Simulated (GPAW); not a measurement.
## Core-hole calculation of the B K edge in CrB (Cmcm)

What does one-electron theory with a core hole give for the B K edge of CrB (Cmcm)?

Main program and level: GPAW 26.7.0; X-ray absorption from dipole matrix elements to empty bands, plane-wave PAW LDA.

## (1) Set-up

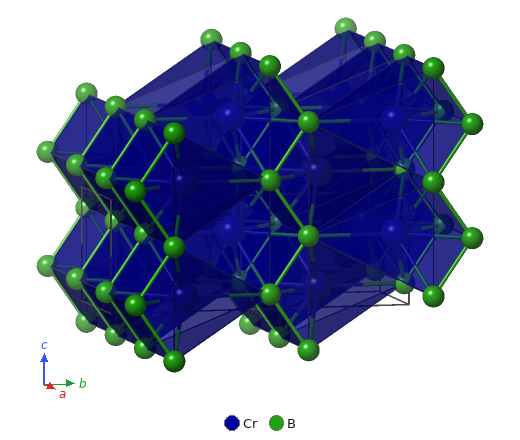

Start, viewed slightly off an axis; chromium blue, boron green. 2×1×2 cells are drawn. This picture shows the conventional cell, with its axes. Some periodic images of atoms are drawn too.

## (2) Ground state of the crystal

A plain self-consistent run shows whether there is a gap and which moments survive; both decide the set-up of the core-hole run.

The input, scf.py:

```python
import numpy as np
from ase import Atoms
from ase.parallel import parprint, paropen
from gpaw import GPAW, PW, FermiDirac, Mixer, MixerDif, setup_paths
from gpaw.test import gen
setup_paths.insert(0, '.')
gen('B', name='nch1s', xcname='LDA', corehole=(1, 0, 0), write_xml=True)
from gpaw.mpi import world
world.barrier()

atoms = Atoms('Cr2B2',
    cell=[[1.4845, -3.929, 0],
     [1.4845, 3.929, 0],
     [0, 0, 2.932]],
    scaled_positions=[[0.1445, 0.8555, 0.25],
     [0.8555, 0.1445, 0.75],
     [0.435, 0.565, 0.25],
     [0.565, 0.435, 0.75]],
    magmoms=[3.0, 3.0, 0.0, 0.0],
    pbc=True)
atoms.calc = calc = GPAW(legacy_gpaw=True, mode=PW(430), xc='LDA', setups={2: 'nch1s'},
    kpts={'size': (9, 9, 8), 'gamma': True}, occupations=FermiDirac(0.05),
    charge=0, mixer=MixerDif(0.05, 8, 50), maxiter=150,
    convergence={'density': 0.0001}, txt='scf.txt')
energy = atoms.get_potential_energy() + calc.get_reference_energy()
ef = calc.get_fermi_level()
out = dict(energy=energy, fermi=ef, forces=atoms.get_forces().tolist(), magmoms=atoms.get_magnetic_moments().tolist())
parprint(f'all-electron energy {energy:.4f} eV, Fermi level {ef:.4f} eV')
ev = np.array([[calc.get_eigenvalues(k, s) for k in range(len(calc.get_ibz_k_points()))] for s in range(calc.get_number_of_spins())])
out['homo'], out['lumo'], out['counts'] = ev[ev < ef].max(), ev[ev > ef].min(), sorted(set((ev < ef).sum((0, 2)).tolist()))
out['filled'] = (ev[:, 0] < ef).sum(1).tolist()
import json
with paropen('out.json', 'w') as f:
    json.dump(out, f)
```

Run with:

```console
OMP_NUM_THREADS=1 mpirun -n 2 gpaw python scf.py
```

Numbers of over 12 decimals in the logs are rounded to 6 here.

The program printed:

```text
Input parameters:
  convergence: {density: 0.0001}
  kpts: {gamma: True,
         size: (9, 9, 8)}
  maxiter: 150
  mixer: {backend: pulay,
          beta: 0.05,
          method: difference,
          nmaxold: 8,
          weight: 50}
  mode: {ecut: 430.0,
         name: pw}
  occupations: {fixmagmom: False,
                name: fermi-dirac,
                width: 0.05}
  setups: {2: nch1s}

Initialize ...

[... PAW data sets ...]

Reference energy: -58378.595294  # eV

Spin-polarized calculation.
Initial magnetic moment: 6.000000

[... convergence settings ...]
Symmetries present (total): 2
  [... symmetry matrices ...]

648 k-points: 9 x 9 x 8 Monkhorst-Pack grid + [0.000000,0.000000,1/16]
185 k-points in the irreducible part of the Brillouin zone
       k-points in crystal coordinates                weights
   0:     0.00000000    0.00000000    0.00000000          1/648
   1:     0.00000000    0.00000000    0.12500000          2/648
   2:     0.00000000    0.00000000    0.25000000          2/648
   3:     0.00000000    0.00000000    0.37500000          2/648
   4:     0.00000000    0.00000000    0.50000000          1/648
   5:     0.11111111   -0.11111111   -0.37500000          2/648
   6:     0.11111111   -0.11111111   -0.25000000          2/648
   7:     0.11111111   -0.11111111   -0.12500000          2/648
   8:     0.11111111   -0.11111111    0.00000000          2/648
   9:     0.11111111   -0.11111111    0.12500000          2/648
          ...
 184:     0.44444444    0.44444444    0.50000000          2/648

Wave functions: Plane wave expansion
  Cutoff energy: 430.000 eV
  Number of coefficients (min, max): 661, 706
  Pulay-stress correction: 0.000000 eV/Ang^3 (de/decut=0.000000)
  Using FFTW library
  Wavefunction extrapolation:
    Improved wavefunction reuse through dual PAW basis

Occupation numbers: Fermi-Dirac:
  width: 0.0500  # eV

Eigensolver
   Davidson(niter=2)

Densities:
  Coarse grid: 21*21*15 grid
  Fine grid: 42*42*30 grid
  Total Charge: 0.000000

Density mixing:
  Method: difference
  Backend: pulay
  Linear mixing parameter: 0.05
  old densities: 8
  Width of damping distribution: 1.1
  Damping of long wavelength oscillations: 50

[... Hamiltonian set-up ...]
Number of atoms: 4
Number of atomic orbitals: 26
Number of bands in calculation: 19
Number of valence electrons: 18
Bands to converge: occupied

... initialized

Initializing position-dependent things.

Density initialized from atomic densities
Creating initial wave functions:
  19 bands from LCAO basis set

         B Cr
       CrB

Atomic positions and initial magnetic moments

Positions:
   0 Cr     1.484500    2.793519    0.733000    ( 0.0000,  0.0000,  3.0000)
   1 Cr     1.484500   -2.793519    2.199000    ( 0.0000,  0.0000,  3.0000)
   2 B      1.484500    0.510770    0.733000    ( 0.0000,  0.0000,  0.0000)
   3 B      1.484500   -0.510770    2.199000    ( 0.0000,  0.0000,  0.0000)

Unit cell:
           periodic     x           y           z      points  spacing
  1. axis:    yes    1.484500   -3.929000    0.000000    21     0.1323
  2. axis:    yes    1.484500    3.929000    0.000000    21     0.1323
  3. axis:    yes    0.000000    0.000000    2.932000    15     0.1955

  Lengths:   4.200093   4.200093   2.932000
  Angles:   90.000000  90.000000 138.603710

Effective grid spacing dv^(1/3) = 0.1729

iter:   1   -37.863792                   +5.9911
iter:   2   -38.459431   -0.94  -1.06    +3.3489
iter:   3   -38.098683   -1.00  -1.12    +1.2051
iter:   4   -38.156942   -2.20  -1.58    +0.8314
iter:   5   -38.137065   -2.03  -1.49    +0.3953
iter:   6   -38.114158   -1.82  -1.71    +0.0539
iter:   7   -38.117331   -2.20  -2.42    +0.0370
iter:   8   -38.118740c  -2.48  -2.41    +0.0198
iter:   9   -38.118339c  -2.81  -2.40    +0.0201
iter:  10   -38.120212c  -2.82  -2.26    +0.0164
iter:  11   -38.120573c  -3.08  -3.01    +0.0103
iter:  12   -38.120851c  -3.30  -3.21    +0.0035
iter:  13   -38.120827c  -3.51  -3.03    -0.0013
iter:  14   -38.120810c  -3.74  -3.29    -0.0001
iter:  15   -38.120907c  -3.92  -3.28    -0.0001
iter:  16   -38.120932c  -4.09  -3.78    -0.0000
iter:  17   -38.120945c  -4.22  -3.83    -0.0000
iter:  18   -38.120957c  -4.36  -4.24c   +0.0000
iter:  19   -38.120967c  -4.56  -4.43c   -0.0000
iter:  20   -38.120972c  -4.72  -4.49c   +0.0001
iter:  21   -38.120978c  -4.85  -4.70c   +0.0001
iter:  22   -38.120980c  -5.08  -4.73c   +0.0001
iter:  23   -38.120982c  -5.28  -4.79c   +0.0001
iter:  24   -38.120983c  -5.44  -4.72c   +0.0001
[...]
iter:  36   -38.120987c  -7.00  -4.73c   -0.0000
iter:  37   -38.120988c  -7.12  -4.77c   -0.0000
iter:  38   -38.120988c  -7.20  -4.73c   -0.0000
iter:  39   -38.120988c  -7.46c -4.70c   -0.0000

Converged after 39 iterations.

Dipole moment: (-0.000000, 0.000000, 0.000000) |e|*Ang

Total magnetic moment: (0.000000, 0.000000, -0.000001)
Local magnetic moments:
   0 Cr ( 0.000000,  0.000000, -0.000002)
   1 Cr ( 0.000000,  0.000000, -0.000002)
   2 B  ( 0.000000,  0.000000,  0.000000)
   3 B  ( 0.000000,  0.000000,  0.000000)

Energy contributions relative to reference atoms: (reference = -58378.595294)

Kinetic:        -20.200551
Potential:       +9.856020
External:        +0.000000
XC:             -28.040866
Entropy (-ST):   -0.024825
Local:           +0.276821
SIC:             +0.000000
--------------------------
Free energy:    -38.133400
Extrapolated:   -38.120988

Spin contamination: 0.000002 electrons
Showing only first 2 kpts
                      Up                     Down
 Kpt  Band  Eigenvalues  Occupancy  Eigenvalues  Occupancy
  0     7     10.78442    1.00000     10.78442    1.00000
  0     8     11.29253    0.99473     11.29253    0.99474
  0     9     11.44431    0.90076     11.44431    0.90076
  0    10     11.89753    0.00105     11.89753    0.00105

  1     7     10.35947    1.00000     10.35947    1.00000
  1     8     11.48440    0.80281     11.48440    0.80281
  1     9     11.48444    0.80267     11.48444    0.80268
  1    10     11.95408    0.00034     11.95408    0.00034

Fermi level: 11.55460

No gap
No difference between direct/indirect transitions

Forces in eV/Ang:
  0 Cr    0.00000    0.05572   -0.00006
  1 Cr    0.00000   -0.05572    0.00006
  2 B     0.00000   -0.08602   -0.00006
  3 B     0.00000    0.08602    0.00006
Scalar-relativistic atomic LDA calculation for B (Boron, Z=5)
Core hole in 1s state (1s occupation: 2.0)
300 radial gridpoints.
|------------------------------------------------|
|------------------------------------------------|
[... the atom generator's iteration count ...]

Energy contributions:
-------------------------
Kinetic:      +24.180604
XC:            -3.523894
Potential:    -45.007336
-------------------------
Total:        -24.350626

state      eigenvalue         ekin         rmax
-----------------------------------------------
1s^2.0 :    -6.565858    10.670813        0.212
2s^2.0 :    -0.344821     1.048488        1.518
2p^1.0 :    -0.136481     0.742001        1.561
-----------------------------------------------
(units: Bohr and Hartree)

Generating PAW setup
Kinetic energy of the core from tauc = 21.348427
Cutoffs:
rc(s)=1.200
rc(p)=1.200
rc(d)=1.200
rc(vbar)=1.080
rc(comp)=1.200
rc(nct)=1.200

Kinetic energy of the core states: 21.341627
Charge: 0.0
Core electrons: 2.0
Valence electrons: 3.0
Pseudo-core charge: 0.117059
Shape function alpha=6.944
Pseudo-electron charge 3.110279
state    eigenvalue         norm
--------------------------------
2s(2) :    -0.344821     1.005361
*s    :     0.655179
2p(1) :    -0.136481     0.982498
*p    :     0.863519
*d    :     0.000000
--------------------------------

Diagonalizing with gridspacing h=0.050

state   all-electron     PAW
-------------------------------
2s:      -0.344821    -0.345234
2p:      -0.136481    -0.136840
*d:                    0.041809
*f:                    0.072211
-------------------------------
all-electron energy -58416.7163 eV, Fermi level 11.5546 eV
```

The job ended after 4.9 min (2 MPI ranks of Arm Neoverse N1, shared host; peak memory 0.27 GiB; 9.8 min of CPU time).

The mesh shows no gap, so the system is treated as a metal and the core electron is put at the Fermi level (neutral cell).

## (3) Spectrum without a core hole, B atom 3

Without a hole the spectrum is the empty density of states of the right symmetry on the absorber, weighted by matrix elements. It needs only the small cell and serves as the baseline. The data set with a hole of occupation 0 only carries the core orbital.

The absorber has 2 B at 1.79 Å, 4 Cr at 2.18 Å, 2 Cr at 2.22 Å and 1 Cr at 2.28 Å (9-fold, site symmetry m2m).

The input, xas.py:

```python
import numpy as np
from ase import Atoms
from ase.parallel import parprint, paropen
from gpaw import GPAW, PW, FermiDirac, Mixer, MixerDif, setup_paths
from gpaw.test import gen
setup_paths.insert(0, '.')
gen('B', name='nch1s', xcname='LDA', corehole=(1, 0, 0), write_xml=True)
from gpaw.mpi import world
world.barrier()

atoms = Atoms('Cr2B2',
    cell=[[1.4845, -3.929, 0],
     [1.4845, 3.929, 0],
     [0, 0, 2.932]],
    scaled_positions=[[0.1445, 0.8555, 0.25],
     [0.8555, 0.1445, 0.75],
     [0.435, 0.565, 0.25],
     [0.565, 0.435, 0.75]],
    magmoms=[3.0, 3.0, 0.0, 0.0],
    pbc=True)
atoms.calc = calc = GPAW(legacy_gpaw=True, mode=PW(430), xc='LDA', setups={2: 'nch1s'},
    kpts={'size': (12, 12, 12), 'gamma': True}, occupations=FermiDirac(0.1),
    charge=0, mixer=MixerDif(0.05, 8, 50), maxiter=150,
    convergence={'density': 0.0001}, txt='scf.txt')
energy = atoms.get_potential_energy() + calc.get_reference_energy()
ef = calc.get_fermi_level()
out = dict(energy=energy, fermi=ef, forces=atoms.get_forces().tolist(), magmoms=atoms.get_magnetic_moments().tolist())
parprint(f'all-electron energy {energy:.4f} eV, Fermi level {ef:.4f} eV')
ev = np.array([[calc.get_eigenvalues(k, s) for k in range(len(calc.get_ibz_k_points()))] for s in range(calc.get_number_of_spins())])
out['homo'], out['lumo'], out['counts'] = ev[ev < ef].max(), ev[ev > ef].min(), sorted(set((ev < ef).sum((0, 2)).tolist()))
out['filled'] = (ev[:, 0] < ef).sum(1).tolist()

from ase.units import Ha
from gpaw.xas import dipole_matrix_elements
nb = int(calc.get_number_of_electrons() / 2) + 34
top = nb
nscf = calc.fixed_density(kpts={'size': (7, 7, 7), 'gamma': True},
    convergence={'eigenstates': 1.0}, txt='nscf.txt')
nscf.diagonalize_full_hamiltonian(nbands=nb)
cell = atoms.cell.array
ops = [cell.T @ U.T @ np.linalg.inv(cell.T) for U in nscf.wfs.kd.symmetry.op_scc]
E = np.arange(-25, 34, 0.1)
fwhm = np.interp(E, [4, 25], [0.9, 3.5])
Y, X, zero, highest = 0, 0, 1e9, 1e9
for spin in range(nscf.get_number_of_spins()):
    wfs = nscf.wfs
    A = dipole_matrix_elements(wfs.setups[2])
    eps = np.zeros((wfs.kd.nibzkpts, nb))
    d = np.zeros((3, A.shape[1], wfs.kd.nibzkpts, nb), complex)
    for kpt in wfs.kpt_u:
        if kpt.s == spin and 2 in kpt.P_ani:
            eps[kpt.k] = kpt.eps_n * Ha
            d[:, :, kpt.k] = (kpt.weight * wfs.nspins / 2) ** 0.5 * np.inner(A, kpt.P_ani[2])
    world.sum(eps)
    world.sum(d)
    T = np.einsum('amkn,bmkn->abkn', d, d.conj()).real
    T = sum(np.einsum('ai,ijkn,bj->abkn', R, T, R) for R in ops) / len(ops)
    empty = eps > ef
    zero, highest = min(zero, eps[empty].min()), min(highest, eps[:, top - 1].min())
    lines = [(eps, T, empty)] if spin == 0 else lines + [(eps, T, empty)]
for eps, T, empty in lines:
    f = np.einsum('aakn->akn', T).reshape(3, -1)
    x = eps.ravel() - zero
    w = np.interp(x, E, fwhm) / 2.35482
    g = np.exp(-0.5 * ((E[:, None] - x) / w) ** 2) / (w * (2 * np.pi) ** 0.5)
    Y = Y + (f * empty.ravel()) @ g.T
    X = X + (f * ~empty.ravel()) @ g.T
out.update(E=E.round(2).tolist(), xas=Y.tolist(), xes=X.tolist(), zero=zero, valid=highest - zero, nk=len(eps), nb=nb)
for i in range(0, len(E), 10):
    parprint(f'{E[i]:7.2f}', *(f'{v:10.3e}' for v in Y[:, i]))
import json
with paropen('out.json', 'w') as f:
    json.dump(out, f)
```

Run with:

```console
OMP_NUM_THREADS=1 mpirun -n 2 gpaw python xas.py
```

The program printed:

```text
Input parameters:
  convergence: {density: 0.0001}
  kpts: {gamma: True,
         size: (12, 12, 12)}
  maxiter: 150
  mixer: {backend: pulay,
          beta: 0.05,
          method: difference,
          nmaxold: 8,
          weight: 50}
  mode: {ecut: 430.0,
         name: pw}
  occupations: {fixmagmom: False,
                name: fermi-dirac,
                width: 0.1}
  setups: {2: nch1s}

Initialize ...

[...]
2s:      -0.344821    -0.345234
2p:      -0.136481    -0.136840
*d:                    0.041809
*f:                    0.072211
-------------------------------
all-electron energy -58416.7164 eV, Fermi level 11.5475 eV
 -25.00 2.423e-251 2.019e-251 1.744e-251
 -24.00 1.359e-241 1.140e-241 1.003e-241
 -23.00 4.861e-232 4.106e-232 3.675e-232
 -22.00 1.110e-222 9.438e-223 8.588e-223
[...]
32.00  6.554e-04  6.595e-04  6.413e-04
  33.00  5.311e-04  5.220e-04  5.173e-04
[key lines of the parts left out:]
Converged after 37 iterations.
Dipole moment: (0.000000, -0.000000, -0.000000) |e|*Ang
Free energy:    -38.170999
Fermi level: 11.54748
```

Run time: 15 min. Hardware: 2 MPI ranks; peak memory 0.47 GiB.

The B K spectrum, B atom 3, no core hole (energy from the lowest empty level; intensity scaled to a mean of 1 over the first 20 eV; polarised curves are means over the symmetry-equivalent atoms):

```
E (eV)  isotropic  ε ∥ x  ε ∥ y  ε ∥ z
  -2.0       0.00   0.00   0.00   0.00
  -0.5       0.03   0.03   0.02   0.03
   1.0       0.44   0.42   0.31   0.58
   2.5       0.61   0.40   0.55   0.88
   4.0       0.92   0.73   1.45   0.56
   5.5       1.06   2.19   0.92   0.06
   7.0       1.00   2.35   0.25   0.42
   8.5       0.90   0.40   1.02   1.28
  10.0       1.17   0.35   1.79   1.37
  11.5       1.47   0.69   2.01   1.71
  13.0       1.19   0.88   1.09   1.59
  14.5       1.18   1.10   0.91   1.52
  16.0       1.04   1.08   0.89   1.13
  17.5       1.02   1.05   1.01   1.01
  19.0       0.98   1.16   0.81   0.97
  20.5       0.90   1.01   0.65   1.03
  22.0       0.67   0.55   0.57   0.88
  23.5       0.50   0.36   0.56   0.57
  25.0       0.52   0.49   0.62   0.45
  26.5       0.57   0.59   0.68   0.44
  28.0       0.64   0.63   0.77   0.52
```

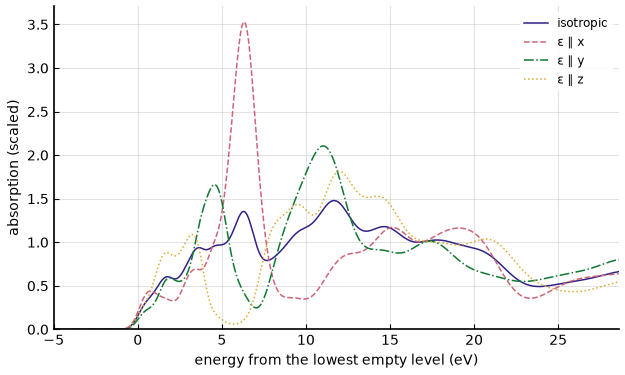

The B K edge, B atom 3, no core hole: main maxima at 6.3, 11.7 and 14.6 eV.

Main maxima below 24 eV (height): 3.6 eV (0.94), 6.3 eV (1.35), 11.7 eV (1.48), 14.6 eV (1.18) and 17.8 eV (1.03). A K edge sees empty p states on the absorber.

The same matrix elements for filled bands give the B K emission of B atom 3 (ground-state approximation; energy from the lowest empty level, largest value 1):

```
E (eV)  emission
 -24.0      0.00
 -22.5      0.00
 -21.0      0.00
 -19.5      0.00
 -18.0      0.00
 -16.5      0.00
 -15.0      0.00
 -13.5      0.00
 -12.0      0.02
 -10.5      0.07
  -9.0      0.08
  -7.5      0.14
  -6.0      0.27
  -4.5      0.79
  -3.0      0.74
  -1.5      0.11
   0.0      0.07
   1.5      0.00
   3.0      0.00
```

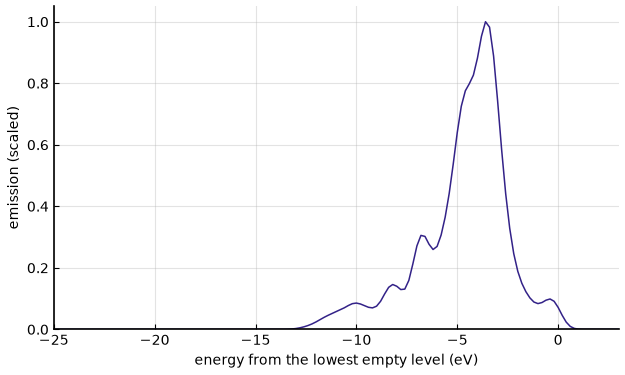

X-ray emission from the filled bands.

Emission maxima: -3.6 eV (1.00).

## (4) Supercell without a hole, the energy reference

The photon energy needs a difference of total energies, so the cell and mesh of the coming hole run are first run without a hole.

scf.py, as its differences from that of step 2:

```diff
@@ -10,14 +10,26 @@
 
-atoms = Atoms('Cr2B2',
-    cell=[[1.4845, -3.929, 0],
-     [1.4845, 3.929, 0],
-     [0, 0, 2.932]],
-    scaled_positions=[[0.1445, 0.8555, 0.25],
-     [0.8555, 0.1445, 0.75],
-     [0.435, 0.565, 0.25],
-     [0.565, 0.435, 0.75]],
-    magmoms=[3.0, 3.0, 0.0, 0.0],
+atoms = Atoms('Cr8B8',
+    cell=[[1.4845, -3.929, 2.932],
+     [1.4845, 3.929, 2.932],
+     [-5.938, 0, 0]],
+    scaled_positions=[[0.7695, 0.4805, 0.8125],
+     [0.2695, 0.9805, 0.0625],
+     [0.7695, 0.4805, 0.3125],
+     [0.2695, 0.9805, 0.5625],
+     [0.7305, 0.0195, 0.9375],
+     [0.2305, 0.5195, 0.1875],
+     [0.7305, 0.0195, 0.4375],
+     [0.2305, 0.5195, 0.6875],
+     [0.06, 0.19, 0.8125],
+     [0.56, 0.69, 0.0625],
+     [0.06, 0.19, 0.3125],
+     [0.56, 0.69, 0.5625],
+     [0.44, 0.31, 0.9375],
+     [0.94, 0.81, 0.1875],
+     [0.44, 0.31, 0.4375],
+     [0.94, 0.81, 0.6875]],
+    magmoms=[3.0, 3.0, 3.0, 3.0, 3.0, 3.0, 3.0, 3.0, 0.0, 0.0, 0.0, 0.0, 0.0, 0.0, 0.0, 0.0],
     pbc=True)
-atoms.calc = calc = GPAW(legacy_gpaw=True, mode=PW(430), xc='LDA', setups={2: 'nch1s'},
-    kpts={'size': (9, 9, 8), 'gamma': True}, occupations=FermiDirac(0.05),
+atoms.calc = calc = GPAW(legacy_gpaw=True, mode=PW(430), xc='LDA', setups={8: 'nch1s'},
+    kpts={'size': (4, 4, 3), 'gamma': True}, occupations=FermiDirac(0.1),
     charge=0, mixer=MixerDif(0.05, 8, 50), maxiter=150,
```

Run with:

```console
OMP_NUM_THREADS=1 mpirun -n 2 gpaw python scf.py
```

The program printed:

```text
Input parameters:
  convergence: {density: 0.0001}
  kpts: {gamma: True,
         size: (4, 4, 3)}
  maxiter: 150
  mixer: {backend: pulay,
          beta: 0.05,
          method: difference,
          nmaxold: 8,
          weight: 50}
  mode: {ecut: 430.0,
         name: pw}
  occupations: {fixmagmom: False,
                name: fermi-dirac,
                width: 0.1}
  setups: {8: nch1s}

Initialize ...

[...]
2s(2) :    -0.344821     1.005361
*s    :     0.655179
2p(1) :    -0.136481     0.982498
*p    :     0.863519
*d    :     0.000000
--------------------------------

Diagonalizing with gridspacing h=0.050

state   all-electron     PAW
-------------------------------
2s:      -0.344821    -0.345234
2p:      -0.136481    -0.136840
*d:                    0.041809
*f:                    0.072211
-------------------------------
all-electron energy -233666.8733 eV, Fermi level 11.5432 eV
[key lines of the parts left out:]
Converged after 57 iterations.
Dipole moment: (-0.000000, -0.000000, -0.000000) |e|*Ang
Free energy:   -152.688055
Fermi level: 11.54321
```

Elapsed: 12 min, on 2 MPI ranks; peak memory 0.48 GiB.

Reference energy: -233666.873 eV with the cores included.

[end of part 1 of 3]

[Banner, clock and machine lines of the logs are left out without a mark of their own.]

[Logs are printed without paths, hosts, clocks, repeated set-up lines and the standing remarks that a program may print on its own settings, such as how far it seeks lower states.]

[Hosts, paths, dates, database ids (printed as entryN), source tags and the programs' standing remarks are cut or masked in the printed files.]

[Lists of maxima count a maximum above −3 eV only where it reaches 4 % of the highest in the window and stands out from its surroundings by 2 % of it (1.5 % where it reaches 55 %); shoulders and weaker maxima are passed over, and of the rest the first, up to two pre-edge ones and the few strongest are named.]
